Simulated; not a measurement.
# ClGe₂H₅···H₂O: what the fields show

```yaml
atoms:
  - { symbol: Ge, position_ang: [-0.1301, -0.3630, -0.0907] }
  - { symbol: Cl, position_ang: [-0.1797, -0.3427, 2.1109] }
  - { symbol: Ge, position_ang: [2.1987, -0.2260, -0.7749] }
  - { symbol: H, position_ang: [2.5361, -1.4461, -1.6462] }
  - { symbol: H, position_ang: [2.4470, 1.0401, -1.5915] }
  - { symbol: H, position_ang: [3.0931, -0.2568, 0.4635] }
  - { symbol: H, position_ang: [-1.0036, 0.8056, -0.5391] }
  - { symbol: H, position_ang: [-0.8043, -1.6878, -0.4630] }
  - { symbol: O, position_ang: [1.3556, 2.2240, 1.0113] }
  - { symbol: H, position_ang: [2.1840, 2.6399, 1.2393] }
  - { symbol: H, position_ang: [1.0844, 1.7449, 1.7964] }
```

The calculation used RKS BHLYP/def2-SVP.

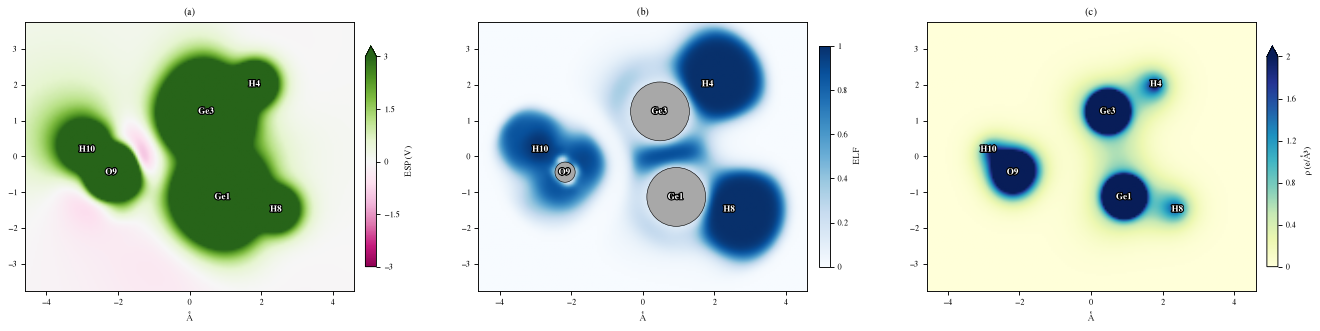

Figure 1. (a) electrostatic potential; (b) ELF; (c) electron density on the plane of atoms Ge1, Ge3 and H4. Grey discs cover the atomic cores in the ELF map.

Read the bonding off the picture.

The section cuts through Ge, H and O sites.
Ge–Ge (2.43 Å): the density is about 0.59 e/Å³ at the midpoint; the ELF peaks at about 0.90 between the atoms, as expected for a shared electron pair.
O–H (0.95 Å): ρ is about 3.8 e/Å³ halfway; the ELF climbs to about 1 towards the hydrogen, as it does in any bond to H: a covalent bond by its length.
Ge–H (1.53 Å): the density is about 1.1 e/Å³ at the midpoint; the ELF climbs to about 1 towards the hydrogen.
Outside the dense part of the complex the potential is most negative (−0.7 V) near O9.

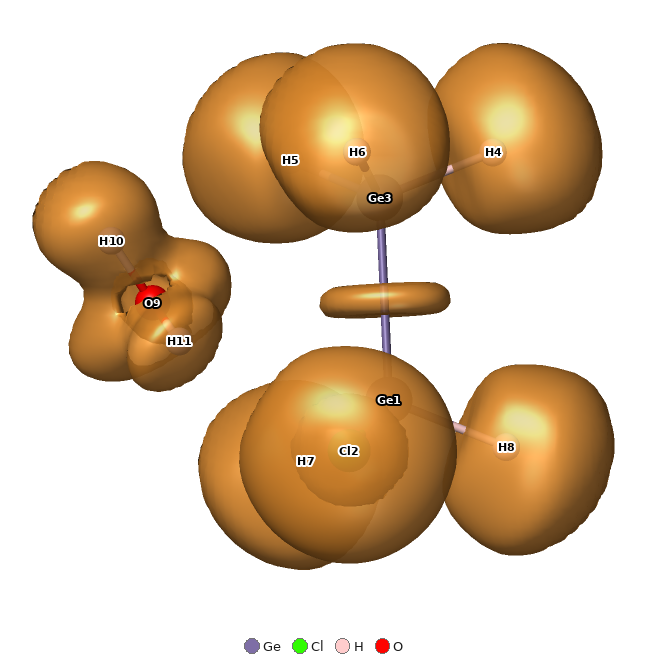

Figure 2. Isosurface of the electron localisation function at 0.75 (orange), seen at a tilt. Only the valence region is drawn (cores and ρ < 0.01 e/Å³ removed).

Describe the localisation domains.

At this value the surface marks out one region between bonded Ge–Ge atoms (shared pairs), five regions around hydrogen nuclei, one region wrapped around Cl (its valence shell) and one joined region spread over several atoms (H, O), in which their bonds and any lone pairs are merged. Along the contacts the grid gives the following. Cl2···H11 (2.46 Å): the ELF dips to about 0.05 between them: a closed-shell contact with the geometry of a hydrogen bond. Ge–Cl (2.20 Å): the ELF peaks at about 0.85 in the valence shell of Cl, 0.9 Å from its nucleus, and is about 0.65 at the midpoint.

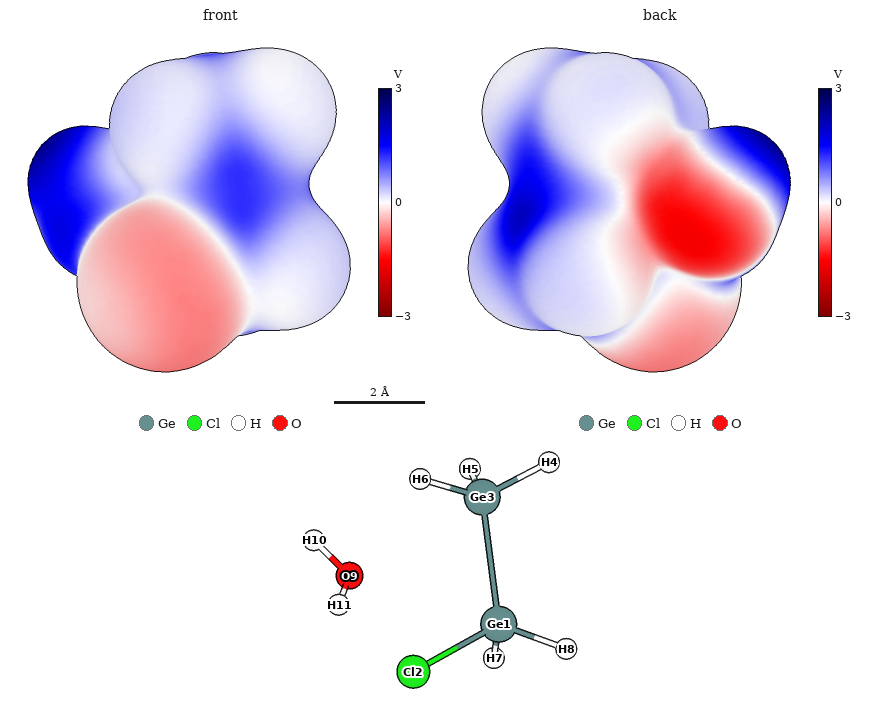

Figure 3. The molecular electrostatic potential painted on the density surface at 0.002 e/bohr³, seen from the front and from behind; red is negative and blue positive. The bare structure is drawn below in the same view.

Where is the surface potential most negative and most positive?

The most negative region (about −1.5 V, or −35 kcal/mol for a unit charge) lies over O9, the most positive (about +2.4 V, or +55 kcal/mol for a unit charge) over H10. O9 is a likely acceptor of a hydrogen bond.

Time and hardware: a run of the BHLYP/def2-SVP relaxation behind this (11 atoms in its input) took 38 s of wall time on 4 threads of Arm Neoverse V1, with a peak memory of 0.39 GiB. Launch command: `dft run input.yaml --threads 4 --pin off --max-ram 5120MiB --backend cpu --events-out ev --progress --plain --runs-dir out`. The host was shared with other jobs. The program was a development build.
